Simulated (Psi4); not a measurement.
# A workflow on C2H3F3O (2,2,2-trifluoroethanol)

Aim: a structure relaxation (singlet C2H3F3O, B97-3c/def2-mTZVP), then a single-point energy (doublet C2H3F3O+, UB97-3c/def2-mTZVP), then a structure relaxation (doublet C2H3F3O+, UB97-3c/def2-mTZVP), then a single-point energy (singlet C2H3F3O, B97-3c/def2-mTZVP) of C2H3F3O. 

Program for the calculation: Psi4 1.11.

## (1) The structure to begin with

The species is C2H3F3O (9 atoms), meant as a singlet with charge 0. As SMILES, `OCC(F)(F)F`. All atoms were displaced at random from a relaxed shape. The run starts from this shape.

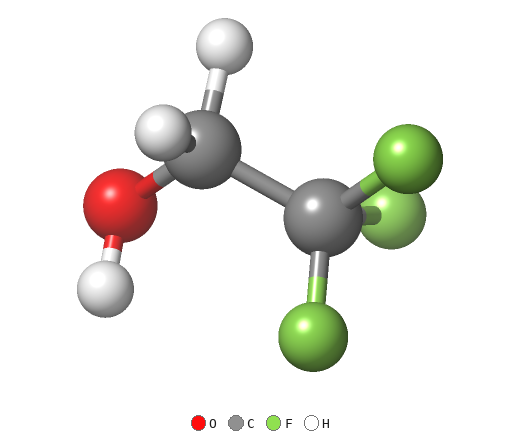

The structure, seen from a chosen angle (oxygen red, carbon grey, fluorine green, hydrogen white).

## (2) A geometry optimisation at B97-3c/def2-mTZVP (density fitting) (run 1)

input.dat reads:

```
memory 1.6 GB

molecule {
  O      0.283508    -1.541359    -0.507732
  C      0.178955    -0.541997     0.442091
  C     -0.279934     0.731128    -0.134261
  F     -1.540827     0.654236    -0.622954
  F      0.532920     1.248701    -1.050121
  F     -0.442932     1.730679     0.823956
  H      0.933754    -1.221581    -1.131700
  H     -0.600194    -0.861319     1.246542
  H      1.064687    -0.367381     1.051155
}

set {
  reference rks
}

E, wfn = opt('b97-3c', return_wfn=True)
print_variables()
```

Command:

```sh
$ psi4 -i input.dat -o output.dat -n 1
```

output.dat:

```text
[...]
  Running in c1 symmetry.
[...]
  Nuclear repulsion =  273.809506121053971
[...]
  Multiplicity = 1
[...]
  Nalpha       = 25
  Nbeta        = 25
[...]
    Number of basis functions: 128
[...]
   @DF-RKS iter   1:  -452.30470444232651   -1.66401e-02   6.95388e-03 ADIIS/DIIS
[...]
   @DF-RKS iter   7:  -452.61053622640594   -8.52651e-13   6.38643e-09 DIIS
[...]
  @DF-RKS Final Energy:  -452.61053622640594
   => Energetics <=
    Nuclear Repulsion Energy =            272.0463906817366251
    One-Electron Energy =               -1166.9250119526129765
    Two-Electron Energy =                 493.9450365729381929
    DFT Exchange-Correlation Energy =     -51.6452410420286441
    Empirical Dispersion Energy =          -0.0317104864390987
    VV10 Nonlocal Energy =                  0.0000000000000000
    Total Energy =                       -452.6105362264059409
[...]
 Multipole Moments:
 ------------------------------------------------------------------------------------
     Multipole            Electronic (a.u.)      Nuclear  (a.u.)        Total (a.u.)
 ------------------------------------------------------------------------------------
 L = 1.  Multiply by 2.5417464519 to convert [e a0] to [Debye]
 Dipole X            :         -2.1746051            2.7649007            0.5902957
 Dipole Y            :          5.5322263           -5.7921217           -0.2598953
 Dipole Z            :         -1.5414049            1.8212429            0.2798379
 Magnitude           :                                                    0.7030674
[...]
  -Total Gradient:
     Atom            X                  Y                   Z
    ------   -----------------  -----------------  -----------------
       1       -0.000021284855    -0.000007035769    -0.000015618074
       2        0.000014160209    -0.000021277529     0.000046270863
       3        0.000029275579     0.000062571904    -0.000070314116
       4       -0.000089419891    -0.000038334575    -0.000043324526
       5       -0.000047526978    -0.000045436104     0.000028583576
       6       -0.000004156544     0.000010657362    -0.000066521787
       7       -0.000024236369    -0.000026561715     0.000028608975
       8       -0.000017946916     0.000005486663     0.000002122524
       9       -0.000035787089    -0.000012578781    -0.000001431301
[...]
```

Standard output:

```text
Optimizer: Optimization complete!
```

Run time: 59 s. Hardware: 1 thread of INTEL XEON PLATINUM 8581C at 2.10GHz (Emerald Rapids), shared host; peak memory 0.94 GiB.

The path in brief:

```tsv
step	energy from the first frame kept (eV)	largest force (eV/Å)
0	0.0000	3.4029
1	-0.2550	0.9268
2	-0.2964	0.4126
3	-0.3009	0.1795
4	-0.3015	0.0678
5	-0.3016	0.0230
6	-0.3016	0.0055
```

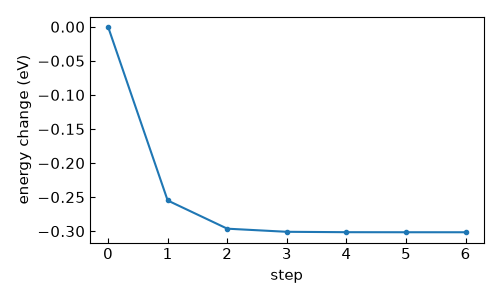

Energy along the run.

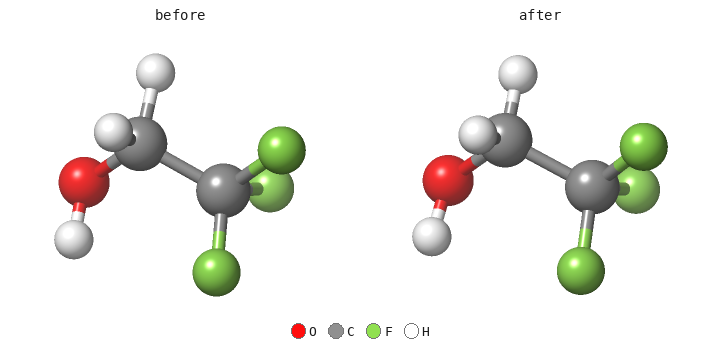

Before and after, at one scale.

After the run. Bond lengths: O1–C2 1.405 Å, C2–C3 1.521 Å, C3–F4 1.346 Å, C3–F5 1.360 Å, C3–F6 1.355 Å, O1–H7 0.964 Å, C2–H8 1.087 Å, C2–H9 1.093 Å. Some angles: O1–C2–C3 112.8°, C2–C3–F4 112.7°, C2–C3–F5 110.9°, C2–C3–F6 110.3°, F4–C3–F5 107.3°, F4–C3–F6 107.9°, F5–C3–F6 107.5°, O1–C2–H8 107.4°, O1–C2–H9 113.1°, C3–C2–H8 107.7°.

## (3) The doublet cation: the energy at UB97-3c/def2-mTZVP (density fitting) (run 2)

calc.inp reads:

```
memory 1600 mb

molecule {
  1 2
  O      0.286682    -1.551193    -0.509422
  C      0.163058    -0.546202     0.464804
  C     -0.328378     0.773818    -0.109054
  F     -1.545297     0.672803    -0.675420
  F      0.525121     1.236213    -1.062255
  F     -0.399293     1.712901     0.864820
  H      0.995736    -1.303556    -1.113558
  H     -0.571739    -0.885609     1.190336
  H      1.098607    -0.342750     0.992879
}

set globals {
  reference uks
}

E, wfn = energy('b97-3c', return_wfn=True)
```

Command:

```sh
$ psi4 calc.inp calc.out -n 1
```

calc.out:

```text
[...]
  Running in c1 symmetry.
[...]
  Nuclear repulsion =  272.046411032161473
[...]
  Multiplicity = 2
[...]
  Nalpha       = 25
  Nbeta        = 24
[...]
    Number of basis functions: 128
[...]
   @DF-UKS iter   1:  -452.04192574392482    1.97969e-01   4.98273e-03 DIIS/ADIIS
[...]
   @DF-UKS iter  12:  -452.20171253083532   -6.17327e-08   4.63559e-07 DIIS
[...]
   @S^2 Observed:                7.526528102E-01
[...]
    Orbital Energies [Eh]
    ---------------------
    Alpha Occupied:
       1A    -24.518696     2A    -24.517978     3A    -24.512679
       4A    -19.150034     5A    -10.406070     6A    -10.262557
       7A     -1.454545     8A     -1.370687     9A     -1.366758
      10A     -1.323133    11A     -0.997182    12A     -0.871880
      13A     -0.814987    14A     -0.781624    15A     -0.777229
      16A     -0.749124    17A     -0.711447    18A     -0.664070
      19A     -0.641537    20A     -0.638803    21A     -0.625105
      22A     -0.605970    23A     -0.598624    24A     -0.585133
      25A     -0.583312
    Alpha Virtual:
[...]
  @DF-UKS Final Energy:  -452.20171253083532
   => Energetics <=
    Nuclear Repulsion Energy =            272.0464110321614726
    One-Electron Energy =               -1153.9964978469174639
    Two-Electron Energy =                 481.0190127211629374
    DFT Exchange-Correlation Energy =     -51.2389279500609902
    Empirical Dispersion Energy =          -0.0317104871812974
    VV10 Nonlocal Energy =                  0.0000000000000000
    Total Energy =                       -452.2017125308353229
  UHF NO Occupations:
  HONO-2 :   23  A 1.9997679
  HONO-1 :   24  A 1.9993980
[...]
 Multipole Moments:
 ------------------------------------------------------------------------------------
     Multipole            Electronic (a.u.)      Nuclear  (a.u.)        Total (a.u.)
 ------------------------------------------------------------------------------------
 L = 1.  Multiply by 2.5417464519 to convert [e a0] to [Debye]
 Dipole X            :         -1.5563306            2.7649011            1.2085706
 Dipole Y            :          3.9567203           -5.7921214           -1.8354011
 Dipole Z            :         -1.3871126            1.8212441            0.4341315
 Magnitude           :                                                    2.2400469
[...]
```

Run time: 14 s. Hardware: 1 thread of INTEL XEON PLATINUM 8581C at 2.10GHz (Emerald Rapids), shared host; peak memory 0.87 GiB.

## (4) The doublet cation: a geometry optimisation at UB97-3c/def2-mTZVP (density fitting) (run 3)

job.inp reads:

```
memory 1600 mb

molecule system {
  1 2
  O
  C 1 1.405136
  C 2 1.520945 1 112.80352
  F 3 1.346056 2 112.68947 1 60.76615
  F 3 1.360464 4 107.33004 2 122.37017
  F 3 1.354746 4 107.88839 5 115.59109
  H 1 0.963879 2 108.39284 3 66.83825
  H 2 1.086978 1 107.3933 7 -174.6231
  H 2 1.093393 8 108.30905 1 -122.48465
  symmetry c1
}

set {
  reference uks
}

e, wfn = optimize("b97-3c", return_wfn=True)
```

Command:

```sh
$ psi4 -n 1 job.inp job.out
```

job.out:

```text
[...]
  Running in c1 symmetry.
[...]
  Nuclear repulsion =  272.046397922817334
[...]
  Multiplicity = 2
[...]
  Nalpha       = 25
  Nbeta        = 24
[...]
    Number of basis functions: 128
[...]
   @DF-UKS iter   1:  -452.04192557023651    1.97969e-01   4.98273e-03 DIIS/ADIIS
[...]
   @DF-UKS iter   9:  -452.22627825083572   -4.37694e-12   8.55220e-09 DIIS
[...]
   @S^2 Observed:                7.520262971E-01
[...]
  @DF-UKS Final Energy:  -452.22627825083572
   => Energetics <=
    Nuclear Repulsion Energy =            264.8212162983569442
    One-Electron Energy =               -1139.5586422062663132
    Two-Electron Energy =                 473.7998018002482468
    DFT Exchange-Correlation Energy =     -51.2561638517831071
    Empirical Dispersion Energy =          -0.0324902913914897
    VV10 Nonlocal Energy =                  0.0000000000000000
    Total Energy =                       -452.2262782508357191
  UHF NO Occupations:
  HONO-2 :   23  A 1.9998521
  HONO-1 :   24  A 1.9994175
[...]
 Multipole Moments:
 ------------------------------------------------------------------------------------
     Multipole            Electronic (a.u.)      Nuclear  (a.u.)        Total (a.u.)
 ------------------------------------------------------------------------------------
 L = 1.  Multiply by 2.5417464519 to convert [e a0] to [Debye]
 Dipole X            :          0.1548491           -0.7569369           -0.6020878
 Dipole Y            :         -5.2494839            6.8341351            1.5846511
 Dipole Z            :          2.1508516           -2.6832756           -0.5324240
 Magnitude           :                                                    1.7768242
[...]
  -Total Gradient:
     Atom            X                  Y                   Z
    ------   -----------------  -----------------  -----------------
       1        0.000017262678     0.000015303595     0.000022915799
       2       -0.000025462178    -0.000002687878    -0.000059132822
       3       -0.000038238158    -0.000023226693    -0.000042059304
       4        0.000006926129     0.000009923947    -0.000034680449
       5        0.000002319468    -0.000023836840    -0.000091053328
       6       -0.000064892661    -0.000044248735    -0.000050413728
       7        0.000006664890     0.000009447427    -0.000035106974
       8       -0.000053363614     0.000000139622     0.000013822180
       9       -0.000065306912    -0.000025441610    -0.000039847228
[...]
```

On the terminal:

```text
Optimizer: Optimization complete!
```

It took 3.3 min on 1 thread of INTEL XEON PLATINUM 8581C at 2.10GHz (Emerald Rapids), shared host; peak memory 0.94 GiB.

Step by step:

```tsv
step	energy from the first frame kept (eV)	largest force (eV/Å)
0	0.0000	4.9480
1	-0.3153	2.2941
2	-0.4816	1.6457
3	-0.5788	0.9557
4	-0.6311	0.3869
5	-0.6424	0.2402
6	-0.6540	0.1990
7	-0.6612	0.1219
8	-0.6671	0.0800
9	-0.6682	0.0772
10	-0.6683	0.0483
11	-0.6684	0.0287
12	-0.6685	0.0113
13	-0.6685	0.0048
```

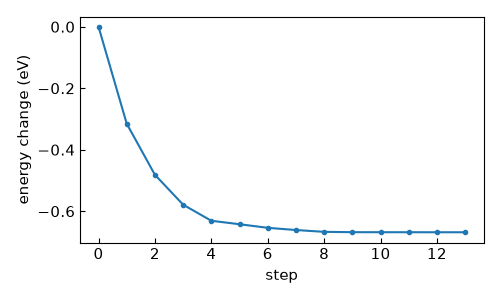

Energy along the run.

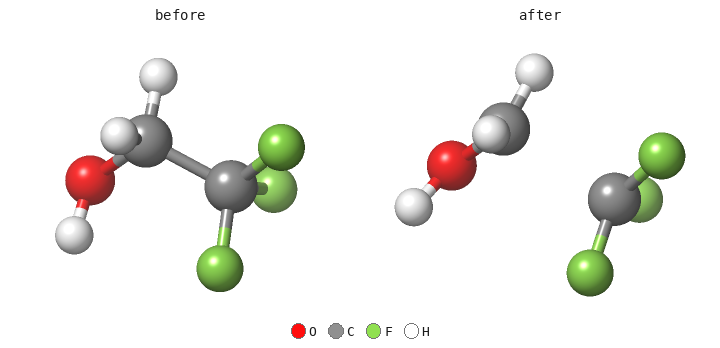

Before and after, at one scale.

After the run. Bond lengths: O1–C2 1.305 Å, C3–F4 1.292 Å, C3–F5 1.298 Å, C3–F6 1.295 Å, O1–H7 0.975 Å, C2–H8 1.084 Å, C2–H9 1.087 Å. Angles: F4–C3–F5 114.8°, F4–C3–F6 115.1°, F5–C3–F6 114.8°, O1–C2–H8 113.4°, O1–C2–H9 119.5°, C2–O1–H7 113.4°, H8–C2–H9 120.1°. A long bond or contact: C2–C3 2.059 Å.

## (5) The energy at B97-3c/def2-mTZVP (density fitting) (run 4)

job.in reads:

```
memory 1600 mb

molecule {
  0 1
  O
  C 1 1.304945
  C 2 2.058651 1 107.31946
  F 3 1.291733 2 104.27973 1 57.14158
  F 3 1.297923 4 114.75855 2 112.41029
  F 3 1.294644 4 115.06984 5 136.49021
  H 1 0.974882 2 113.41824 3 92.35892
  H 2 1.084159 1 113.37988 7 -165.66694
  H 2 1.086532 8 120.07857 1 -150.59323
  symmetry c1
}

set {
  reference rks
}

e_tot, wfn = energy("b97-3c", return_wfn=True)
```

Command:

```sh
$ psi4 job.in job.out -n 1
```

job.out:

```text
[...]
  Running in c1 symmetry.
[...]
  Nuclear repulsion =  264.821232115777264
[...]
  Multiplicity = 1
[...]
  Nalpha       = 25
  Nbeta        = 25
[...]
    Number of basis functions: 128
[...]
   @DF-RKS iter   1:  -452.13337571835649    8.73790e-02   7.73097e-03 DIIS/ADIIS
[...]
   @DF-RKS iter  10:  -452.53465323006532   -1.70713e-08   7.59587e-07 DIIS
[...]
    Orbital Energies [Eh]
    ---------------------
    Doubly Occupied:
       1A    -24.284073     2A    -24.283348     3A    -24.283334
       4A    -18.778163     5A    -10.113535     6A     -9.954748
       7A     -1.236633     8A     -1.156615     9A     -1.156152
      10A     -0.997512    11A     -0.641168    12A     -0.619434
      13A     -0.549898    14A     -0.549556    15A     -0.515651
      16A     -0.481336    17A     -0.423920    18A     -0.418257
      19A     -0.417262    20A     -0.392985    21A     -0.390017
      22A     -0.365487    23A     -0.345365    24A     -0.310784
      25A     -0.178979
[...]
  @DF-RKS Final Energy:  -452.53465323006532
   => Energetics <=
    Nuclear Repulsion Energy =            264.8212321157772635
    One-Electron Energy =               -1152.5078976528991461
    Two-Electron Energy =                 486.8306653493137333
    DFT Exchange-Correlation Energy =     -51.6461627469219025
    Empirical Dispersion Energy =          -0.0324902953353117
    VV10 Nonlocal Energy =                  0.0000000000000000
    Total Energy =                       -452.5346532300653166
[...]
 Multipole Moments:
 ------------------------------------------------------------------------------------
     Multipole            Electronic (a.u.)      Nuclear  (a.u.)        Total (a.u.)
 ------------------------------------------------------------------------------------
 L = 1.  Multiply by 2.5417464519 to convert [e a0] to [Debye]
 Dipole X            :          0.2130985           -0.7569386           -0.5438401
 Dipole Y            :         -6.4328876            6.8341344            0.4012468
 Dipole Z            :          2.5506663           -2.6832722           -0.1326059
 Magnitude           :                                                    0.6887273
[...]
```

It took 9 s on 1 thread of INTEL XEON PLATINUM 8581C at 2.10GHz (Emerald Rapids), shared host; peak memory 0.86 GiB.

## (6) Results

| quantity | value |
| --- | --- |
| run 1, B97-3c/def2-mTZVP: total energy at the end | -452.61054 Eh |
| run 1, B97-3c/def2-mTZVP: dipole moment | 1.79 D |
| run 1, B97-3c/def2-mTZVP: HOMO energy | -7.15 eV |
| run 1, B97-3c/def2-mTZVP: LUMO energy | 0.03 eV |
| run 1, B97-3c/def2-mTZVP: HOMO–LUMO gap | 7.17 eV |
| doublet cation, run 2: total energy | -452.20171 Eh |
| doublet cation, run 2: HOMO energy (highest over α and β) | -15.79 eV |
| doublet cation, run 2: LUMO energy (lowest over α and β) | -14.88 eV |
| doublet cation, run 2: ⟨S²⟩ | 0.753 |
| doublet cation, run 3: total energy at the end | -452.22628 Eh |
| doublet cation, run 3: HOMO energy (highest over α and β) | -13.08 eV |
| doublet cation, run 3: LUMO energy (lowest over α and β) | -11.88 eV |
| doublet cation, run 3: ⟨S²⟩ | 0.752 |
| run 4, B97-3c/def2-mTZVP: total energy | -452.53465 Eh |
| run 4, B97-3c/def2-mTZVP: dipole moment | 1.75 D |
| run 4, B97-3c/def2-mTZVP: HOMO energy | -4.87 eV |
| run 4, B97-3c/def2-mTZVP: LUMO energy | 0.04 eV |
| run 4, B97-3c/def2-mTZVP: HOMO–LUMO gap | 4.91 eV |
| adiabatic ionisation energy (to the doublet cation, no zero-point term) | 10.456 eV |

The adiabatic ionisation energy (to the doublet cation, no zero-point term) is 10.46 eV (241 kcal/mol). The second species lost a bond as it relaxed, so this leads to another structure. The optimisation (run 1, B97-3c/def2-mTZVP) took 7 steps and changed the energy by -0.302 eV. The optimisation (doublet cation, run 3) took 14 steps and changed the energy by -0.668 eV.
